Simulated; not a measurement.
Molecular dynamics, with input and output: C₂₂H₁₄S (part 3 of 4)

C₂₂H₁₄S, SMILES Sc1ccc(C#Cc2ccc(C#Cc3ccccc3)cc2)cc1; RKS BLYP/def2-SVP. The geometry comes from this level: r2SCAN-D4/def2-SVP.

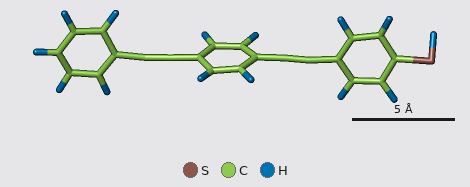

*The geometry at step 13 of the log (stick view, seen at a tilt).*

Trajectory as extended XYZ, continued
```
37
Properties=species:S:1:pos:R:3:forces:R:3 step=10 time_fs=20.0 energy=-33843.75037 temperature=341.6
S     9.8000    0.4449    0.1805   -0.4843   0.7459  -0.6074
C     7.9737    0.4109    0.0212    1.1399  -0.3920   0.7194
C     7.2272    1.6065   -0.1043   -0.6589  -0.2037   0.7245
C     5.8209    1.4750   -0.0257   -0.0491  -1.3470  -0.2458
C     5.1516    0.1822    0.0386    1.9343   0.3200   0.3491
C     3.7331    0.1130    0.1483    0.5806  -0.0349  -0.6294
C     2.5077    0.0982    0.0612    1.0525   0.1582   0.3694
C     1.1187    0.0749    0.0610   -1.5457  -0.5666   0.6847
C     0.3594    0.0661    1.3062    0.2633  -0.5324  -1.7025
C    -1.0035   -0.1055    1.2421   -1.2524   0.6206  -0.8605
C    -1.6768   -0.1388   -0.0421   -1.0685  -1.0129   0.0015
C    -3.1082   -0.3582   -0.0871    0.1341   0.5323   0.0867
C    -4.3394   -0.4258   -0.1555   -0.4696   0.5042   0.0826
C    -5.7889   -0.3486   -0.1689   -0.3830  -0.2283   0.1593
C    -6.5269    0.8896   -0.2334    0.2199   0.3491   0.1012
C    -7.9495    0.8841   -0.1191    0.8362  -1.2526   0.1166
C    -8.6430   -0.3581   -0.0092    0.3129   0.7084  -0.4115
C    -7.9537   -1.5768   -0.1178    0.3068   0.6356   0.6359
C    -6.5518   -1.5576   -0.0807    0.2194  -0.0937  -0.6185
C    -0.9637   -0.1630   -1.2929    0.4294  -0.1025   3.0959
C     0.4310   -0.1135   -1.1708   -1.0087   0.7305  -0.0805
C     6.0068   -1.0082    0.1193   -1.2437   1.4942   0.2977
C     7.3900   -0.8874    0.2295   -0.1095   1.4113  -0.9578
H     9.9280    1.6208   -0.5524    0.1445  -0.5225   0.3907
H     7.6854    2.6351   -0.0282   -0.2055  -0.9130  -0.3657
H     5.2000    2.3545   -0.0057   -0.4406   0.7005  -0.0398
H     0.7786   -0.0048    2.2914    0.9848   0.3320   0.6206
H    -1.5879   -0.1263    2.1859    0.0058  -0.1421  -0.4417
H    -5.9451    1.8552   -0.3245   -0.5770  -0.7693   0.0629
H    -8.5400    1.7951   -0.1013   -0.0225   0.5393   0.0164
H    -9.7214   -0.3465    0.1520   -0.3875  -0.0112  -0.1681
H    -8.4934   -2.5239   -0.1409   -0.1333  -0.2852   0.1337
H    -6.0331   -2.5200   -0.0543    0.2733  -0.1141  -0.0255
H    -1.5079   -0.3396   -2.2027   -0.2063   0.0621  -0.7865
H     0.9160   -0.1181   -2.1187    1.3131  -0.1157  -0.8401
H     5.4493   -1.9362    0.1614    0.1143  -0.7299   0.1501
H     8.0776   -1.7191    0.3701   -0.0188  -0.4743  -0.0178
37
Properties=species:S:1:pos:R:3:forces:R:3 step=11 time_fs=22.0 energy=-33843.61054 temperature=310.3
S     9.8014    0.4515    0.1870   -0.5558   0.2702  -0.2831
C     7.9797    0.4083    0.0299    0.8080  -0.0538   0.4625
C     7.2201    1.6100   -0.1232   -1.3398  -2.9287   0.9764
C     5.8219    1.4495   -0.0161   -1.2799   1.3907  -0.9145
C     5.1555    0.1816    0.0366    1.4543   0.0305   0.4432
C     3.7381    0.1063    0.1442    0.6110   0.0196  -0.6023
C     2.5135    0.1030    0.0712    1.1649   0.1562   0.3261
C     1.1329    0.0780    0.0665   -2.5558  -0.6644   0.2327
C     0.3491    0.0711    1.2894    0.7502  -0.6342  -1.1708
C    -1.0084   -0.1218    1.2503   -1.3663   0.8209  -1.3983
C    -1.6802   -0.1598   -0.0475   -1.0561  -0.9667   0.5270
C    -3.1101   -0.3578   -0.0952    0.3274   0.4330   0.0821
C    -4.3374   -0.4347   -0.1625   -1.0846   0.5119   0.0710
C    -5.7981   -0.3551   -0.1682    0.0688  -0.0193  -0.0608
C    -6.5224    0.8988   -0.2414   -1.3388  -2.5607   0.5528
C    -7.9450    0.8855   -0.1022    0.8635  -0.4780  -0.1400
C    -8.6417   -0.3460    0.0002   -1.6076   0.8637  -0.0858
C    -7.9665   -1.5579   -0.1143    0.7217   0.0255   0.5958
C    -6.5600   -1.5593   -0.0992   -0.0363   0.1100  -0.4850
C    -0.9620   -0.1809   -1.2854    0.7982   0.0668   3.1176
C     0.4240   -0.1139   -1.1678   -0.0868   0.8612   0.4872
C     6.0014   -0.9905    0.1150   -1.6388  -0.7668   0.2247
C     7.3925   -0.8872    0.2096    0.3862   0.6952  -0.4493
H     9.8867    1.5729   -0.5808    0.3166   0.0539   0.0572
H     7.6202    2.5795   -0.0094    0.9109   1.4275  -0.2884
H     5.1528    2.3879   -0.0964    0.8899  -1.1786   0.2919
H     0.7885    0.0076    2.2658    0.9010   0.3760   0.7180
H    -1.5824   -0.0874    2.1992   -0.0399  -0.2794  -0.4501
H    -5.9751    1.7845   -0.3465    0.9365   1.7925  -0.1734
H    -8.5296    1.8135   -0.1023    0.1200   0.1902   0.0517
H    -9.7749   -0.3179    0.1589    1.2186  -0.0861  -0.3352
H    -8.4758   -2.5210   -0.1172   -0.3348  -0.2181   0.0695
H    -6.0644   -2.5319   -0.0949    0.3545  -0.1336   0.0082
H    -1.4592   -0.3067   -2.2114   -0.6732  -0.0752  -1.2451
H     0.9543   -0.0682   -2.0861    1.1055  -0.1686  -1.0928
H     5.4158   -1.9733    0.1273    1.0303   0.8568   0.1785
H     8.1037   -1.7326    0.3994   -0.7437   0.2600  -0.2991
37
Properties=species:S:1:pos:R:3:forces:R:3 step=12 time_fs=24.0 energy=-33843.57936 temperature=332.5
S     9.8010    0.4566    0.1933   -0.5003  -0.2060   0.1071
C     7.9899    0.4037    0.0385    0.3428   0.2158   0.2076
C     7.2062    1.6017   -0.1376   -0.8343  -2.9725   1.2803
C     5.8153    1.4279   -0.0092   -1.0347   2.6950  -1.5051
C     5.1650    0.1827    0.0345    0.4269  -0.4210   0.5177
C     3.7449    0.1003    0.1396    0.8557   0.0879  -0.5665
C     2.5236    0.1109    0.0820    0.6307   0.1144   0.2813
C     1.1394    0.0768    0.0728   -2.7084  -0.6712  -0.2006
C     0.3409    0.0719    1.2691    1.3925  -0.7061   0.5362
C    -1.0187   -0.1331    1.2549   -0.8977   0.8520  -2.0508
C    -1.6852   -0.1839   -0.0520   -1.0820  -0.8336   1.1299
C    -3.1127   -0.3558   -0.1012    0.1951   0.2818   0.0320
C    -4.3389   -0.4438   -0.1683   -1.3552   0.5540   0.0782
C    -5.8091   -0.3611   -0.1666    0.5971   0.1729  -0.2815
C    -6.5236    0.9039   -0.2465   -0.9455  -2.6213   0.6483
C    -7.9361    0.8826   -0.0864    0.2493   0.9080  -0.3333
C    -8.6477   -0.3326    0.0125   -1.6656   0.7704  -0.0295
C    -7.9764   -1.5385   -0.1091    0.6871  -0.9451   0.5955
C    -6.5680   -1.5611   -0.1165   -0.1028  -0.0411  -0.3444
C    -0.9572   -0.2019   -1.2675   -0.0271   0.0398   0.4792
C     0.4177   -0.1136   -1.1600    1.9608   1.0173  -0.9022
C     5.9893   -0.9747    0.1081   -0.6910  -1.7813   0.1666
C     7.3966   -0.8856    0.1886    0.2624   0.2365  -0.0349
H     9.8558    1.5274   -0.6027    0.4324   0.6194  -0.3356
H     7.5817    2.5813    0.0009    0.9205   1.3254  -0.3451
H     5.1500    2.3805   -0.1689    0.9963  -1.4830   0.6175
H     0.8376    0.0257    2.2574    0.1339   0.4127  -0.2306
H    -1.5840   -0.0686    2.1899   -0.2664  -0.3099  -0.0281
H    -5.9686    1.7903   -0.3816    0.7418   1.4770  -0.1110
H    -8.5177    1.8492   -0.0995    0.5171  -0.6626   0.0868
H    -9.7787   -0.2958    0.1617    1.1642  -0.0937  -0.2641
H    -8.4644   -2.5300   -0.0837   -0.2828   0.3146  -0.0157
H    -6.0877   -2.5522   -0.1320    0.2467   0.2055   0.0417
H    -1.4367   -0.2783   -2.2684    0.0176   0.0020   0.5633
H     1.0320   -0.0251   -2.0955   -0.3525  -0.3433   0.4870
H     5.4152   -1.9779    0.1013    1.0759   1.1651   0.2288
H     8.1135   -1.7434    0.4156   -1.1006   0.6243  -0.5061
37
Properties=species:S:1:pos:R:3:forces:R:3 step=13 time_fs=26.0 energy=-33843.62763 temperature=327.1
S     9.7981    0.4598    0.2011   -0.2872  -0.1620   0.1496
C     8.0049    0.4007    0.0467   -0.3662   0.1899  -0.0254
C     7.1880    1.5823   -0.1484    0.7249  -0.5081   1.7511
C     5.8051    1.4141   -0.0062    0.1031   2.4020  -1.6884
C     5.1739    0.1850    0.0346   -0.4167  -1.0611   0.5547
C     3.7543    0.0946    0.1337    0.9841   0.1528  -0.5058
C     2.5366    0.1188    0.0931   -0.3123   0.0578   0.2309
C     1.1382    0.0718    0.0778   -2.0664  -0.6264  -0.5602
C     0.3380    0.0664    1.2525    1.3616  -0.6277   1.5958
C    -1.0328   -0.1399    1.2513   -0.1993   0.7710  -2.0735
C    -1.6930   -0.2103   -0.0516   -0.9678  -0.6312   1.4065
C    -3.1152   -0.3519   -0.1077   -0.5416   0.0594  -0.0101
C    -4.3455   -0.4529   -0.1732   -1.0004   0.6301   0.1016
C    -5.8206   -0.3671   -0.1643    1.1331   0.4595  -0.4693
C    -6.5279    0.9016   -0.2477    0.7940  -0.4284   0.2811
C    -7.9277    0.8803   -0.0735    0.0149   1.4742  -0.4422
C    -8.6588   -0.3159    0.0260   -0.0160   0.2466  -0.2205
C    -7.9840   -1.5235   -0.1009    0.4948  -1.1472   0.6065
C    -6.5767   -1.5584   -0.1307   -0.1670  -0.5172  -0.2373
C    -0.9531   -0.2255   -1.2458   -0.0930   0.2251  -1.4029
C     0.4188   -0.1128   -1.1552    2.6953   1.0576  -1.1400
C     5.9768   -0.9670    0.1013    0.9904  -1.1376   0.1467
C     7.4008   -0.8856    0.1659   -0.5102   0.6671   0.1594
H     9.8351    1.5000   -0.6330    0.4928   0.6632  -0.3752
H     7.5790    2.6348    0.0038    0.0244  -0.9930  -0.6666
H     5.1823    2.3158   -0.2177    0.1193  -0.2852   0.6128
H     0.8919    0.0572    2.2358   -0.4796   0.3208  -0.6221
H    -1.5982   -0.0702    2.1771   -0.3377  -0.2674   0.2110
H    -5.9364    1.8579   -0.4252   -0.7050  -0.9596   0.3481
H    -8.4759    1.8652   -0.0967    0.3371  -0.7023   0.1139
H    -9.7393   -0.2864    0.1545   -0.3875   0.0240  -0.0026
H    -8.4659   -2.5233   -0.0542   -0.2819   0.4855  -0.0884
H    -6.1022   -2.5648   -0.1709    0.1013   0.5583   0.0988
H    -1.4071   -0.2513   -2.3022    0.2115  -0.1110   1.5620
H     1.0887    0.0111   -2.0811   -1.0547  -0.4830   0.8491
H     5.4545   -1.9418    0.0922    0.2815   0.0573   0.2254
H     8.0856   -1.7339    0.4153   -0.6735   0.1463  -0.4745
37
Properties=species:S:1:pos:R:3:forces:R:3 step=14 time_fs=28.0 energy=-33843.43679 temperature=314.0
S     9.7934    0.4639    0.2093    0.0298   0.3928  -0.2510
C     8.0208    0.4005    0.0538   -1.1798  -0.1019  -0.2432
C     7.1732    1.5596   -0.1543    1.7623   0.8563   1.8528
C     5.7983    1.4089   -0.0090    1.4350   0.6573  -1.3649
C     5.1809    0.1838    0.0353   -0.8082  -1.3574   0.5558
C     3.7671    0.0883    0.1247    0.5421   0.1975  -0.4125
C     2.5487    0.1248    0.1073   -0.9334  -0.0070   0.1616
C     1.1309    0.0639    0.0814   -0.9892  -0.5318  -0.7928
C     0.3385    0.0567    1.2419    0.7088  -0.4215   1.7490
C    -1.0468   -0.1445    1.2419    0.1167   0.6658  -1.1513
C    -1.7050   -0.2379   -0.0455   -0.5817  -0.3843   1.1262
C    -3.1226   -0.3458   -0.1149   -1.2012  -0.1821  -0.0156
C    -4.3568   -0.4600   -0.1795   -0.4059   0.6936   0.1246
C    -5.8270   -0.3721   -0.1635    1.2902   0.7488  -0.6405
C    -6.5271    0.8992   -0.2466    1.3199   0.2158   0.1470
C    -7.9203    0.8826   -0.0585    0.3996   0.8780  -0.5476
C    -8.6683   -0.3002    0.0382    1.5660  -0.1713  -0.3613
C    -7.9893   -1.5125   -0.0905    0.4305  -0.7047   0.5792
C    -6.5837   -1.5553   -0.1453   -0.3462  -0.5134  -0.0796
C    -0.9491   -0.2458   -1.2287    0.7029   0.4562  -1.1673
C     0.4299   -0.1086   -1.1555    1.7769   0.7975  -0.1963
C     5.9687   -0.9641    0.0978    2.5866   0.3474   0.0873
C     7.4018   -0.8853    0.1436   -1.6007   1.9918   0.0915
H     9.8288    1.4924   -0.6791    0.4995   0.1594   0.0431
H     7.5830    2.6537   -0.0213   -0.3716  -1.8964  -0.7237
H     5.2055    2.2412   -0.2444   -1.2161   1.7726   0.1946
H     0.9279    0.1081    2.1932   -0.6522   0.1398  -0.2529
H    -1.6256   -0.0793    2.1774    0.0032  -0.2304  -0.1850
H    -5.9270    1.8913   -0.4542   -1.1082  -1.7721   0.5783
H    -8.4127    1.8560   -0.0922   -0.3769   0.2279   0.1248
H    -9.7163   -0.2877    0.1480   -1.7125   0.1502   0.1988
H    -8.4795   -2.4941   -0.0217   -0.3948   0.1180  -0.1412
H    -6.1014   -2.5507   -0.2007    0.0926   0.3494   0.1194
H    -1.3622   -0.2302   -2.2664   -0.3314  -0.2531   0.7544
H     1.1052    0.0316   -2.0333   -0.7331  -0.4251  -0.0257
H     5.5030   -1.9064    0.0957   -0.7778  -1.6861   0.2073
H     8.0286   -1.7117    0.3963    0.4581  -1.1773  -0.1432
37
Properties=species:S:1:pos:R:3:forces:R:3 step=15 time_fs=30.0 energy=-33843.58338 temperature=362.7
S     9.7882    0.4694    0.2166    0.3899   0.7614  -0.5710
C     8.0354    0.4023    0.0577   -1.8716  -0.5292  -0.4002
C     7.1640    1.5373   -0.1538    2.0758   0.9245   1.5432
C     5.7975    1.4062   -0.0174    0.5677   1.0420  -1.4656
C     5.1847    0.1792    0.0365   -0.8877  -1.1535   0.5062
C     3.7808    0.0829    0.1145   -0.5075   0.2047  -0.2796
C     2.5567    0.1291    0.1229   -0.8149  -0.0818   0.0955
C     1.1240    0.0530    0.0867   -0.0063  -0.3977  -0.9701
C     0.3389    0.0448    1.2370   -0.2518  -0.2377   1.2982
C    -1.0605   -0.1493    1.2308    0.1625   0.5468   0.1189
C    -1.7202   -0.2661   -0.0364   -0.0827  -0.1280   0.5326
C    -3.1371   -0.3391   -0.1223   -0.9420  -0.3614   0.0344
C    -4.3675   -0.4657   -0.1838   -0.3848   0.7054   0.0774
C    -5.8274   -0.3751   -0.1665    1.0604   0.9019  -0.7170
C    -6.5203    0.8998   -0.2403    0.7724  -0.5788   0.2968
C    -7.9111    0.8872   -0.0399    0.5615   0.3939  -0.6550
C    -8.6735   -0.2879    0.0513    0.5519  -0.2423  -0.2171
C    -7.9923   -1.5034   -0.0781    0.4553  -0.2170   0.5126
C    -6.5882   -1.5547   -0.1602   -0.5968   0.2607   0.1427
C    -0.9419   -0.2618   -1.2135    1.6380   0.5934   0.5290
C     0.4473   -0.1002   -1.1547   -0.0812   0.2586   1.1743
C     5.9693   -0.9582    0.0978    2.3977  -0.6912  -0.0134
C     7.3967   -0.8801    0.1223   -1.2888   1.9213   0.3448
H     9.8476    1.4846   -0.7208    0.4400  -0.2213   0.3996
H     7.5705    2.6034   -0.0807   -0.1361  -1.1777  -0.5191
H     5.1698    2.2356   -0.2702   -0.5606   1.1308   0.3409
H     0.9444    0.1683    2.1401   -0.4554   0.0052   0.6102
H    -1.6625   -0.0912    2.1827    0.5060  -0.1855  -0.7806
H    -5.9606    1.8675   -0.4564   -0.5258  -1.0476   0.4754
H    -8.3633    1.8592   -0.0875   -0.8044   0.7961   0.1435
H    -9.7574   -0.2846    0.1518   -0.3443   0.1874   0.1068
H    -8.4974   -2.4575    0.0164   -0.5449  -0.4248  -0.1698
H    -6.0849   -2.5125   -0.2153    0.2596  -0.4718   0.0714
H    -1.3343   -0.2088   -2.1949   -1.1436  -0.2831  -1.2190
H     1.0920    0.0384   -1.9919    0.2586  -0.1816  -1.4283
H     5.5271   -1.9344    0.0980   -0.5272  -0.8644   0.1919
H     7.9802   -1.7368    0.3681    0.6611  -1.1576  -0.1406
37
Properties=species:S:1:pos:R:3:forces:R:3 step=17 time_fs=34.0 energy=-33843.42894 temperature=330.0
S     9.7788    0.4813    0.2285    0.8235   0.4772  -0.4088
C     8.0436    0.4005    0.0537   -1.8940  -1.2859  -0.5295
C     7.1640    1.4969   -0.1401    1.1028   0.2187   0.6535
C     5.7999    1.4155   -0.0504   -1.8243   1.3614  -1.3145
C     5.1799    0.1575    0.0356   -0.1225   0.7689   0.2899
C     3.7951    0.0766    0.0956   -1.9402   0.0727   0.0273
C     2.5656    0.1310    0.1497   -0.6631  -0.1866  -0.0720
C     1.1145    0.0333    0.0886    1.7512  -0.0456   0.1034
C     0.3345    0.0208    1.2387   -0.8370   0.2932   1.4338
C    -1.0839   -0.1526    1.2169    1.5253   0.0970  -0.2944
C    -1.7459   -0.3208   -0.0173    0.5168   0.4504  -0.6288
C    -3.1748   -0.3259   -0.1349    0.6643  -0.6387   0.1731
C    -4.3932   -0.4741   -0.1870   -0.1841   0.6838  -0.0954
C    -5.8152   -0.3748   -0.1792   -0.3238   0.5144  -0.6820
C    -6.5048    0.8896   -0.2215   -0.9467  -2.7058   0.7476
C    -7.8883    0.8937   -0.0116   -0.7907   1.7171  -0.6925
C    -8.6847   -0.2684    0.0783   -0.0884   0.2064  -0.1341
C    -7.9929   -1.4869   -0.0465   -0.4782  -0.5889   0.3300
C    -6.5976   -1.5542   -0.1917    0.4630  -0.3003   0.5048
C    -0.9106   -0.2844   -1.1764   -0.3904   0.8233  -1.3881
C     0.4815   -0.0824   -1.1376   -0.6123  -0.3166  -1.8288
C     5.9851   -0.9513    0.0996    0.3421  -3.3216  -0.1149
C     7.3786   -0.8662    0.0774    1.2196  -1.2310   1.1929
H     9.9397    1.4479   -0.7446    0.1727  -0.1607   0.3462
H     7.5692    2.4728   -0.2476    0.7605   1.3078  -0.1692
H     5.0960    2.3144   -0.2697    1.3011  -1.0943   0.5997
H     0.9351    0.2745    2.1318   -0.6822  -0.3635   0.3640
H    -1.6824   -0.1153    2.1064   -0.3005   0.0548   0.9309
H    -6.0582    1.8061   -0.4471    1.3635   1.6990  -0.1086
H    -8.3308    1.9348   -0.0632   -0.0854  -0.9521   0.2116
H    -9.8167   -0.2340    0.1565    1.1409   0.0110   0.0829
H    -8.5751   -2.4096    0.0704    0.0251  -0.2467  -0.2634
H    -6.0112   -2.5039   -0.2428   -0.6828   0.2541   0.0759
H    -1.4098   -0.1740   -2.1732    0.2079  -0.5021   0.4931
H     1.0975    0.0149   -2.0800   -0.6934  -0.1770   0.6772
H     5.5324   -2.0177    0.1275    0.4625   1.5807   0.0599
H     7.9174   -1.8693    0.2824   -0.3029   1.5254  -0.5725
```

The run behind this (37 atoms in its input) took 2.3 min of wall time on one NVIDIA H100 GPU, with 2 threads of AMD EPYC 7R13. The command was `dft run in.yaml --threads 2 --pin off --events-out ev --progress --plain --max-ram 32768MiB --backend cuda --devices 0, --max-vram 18GiB`. The host and GPU were shared, and the program was a development build.
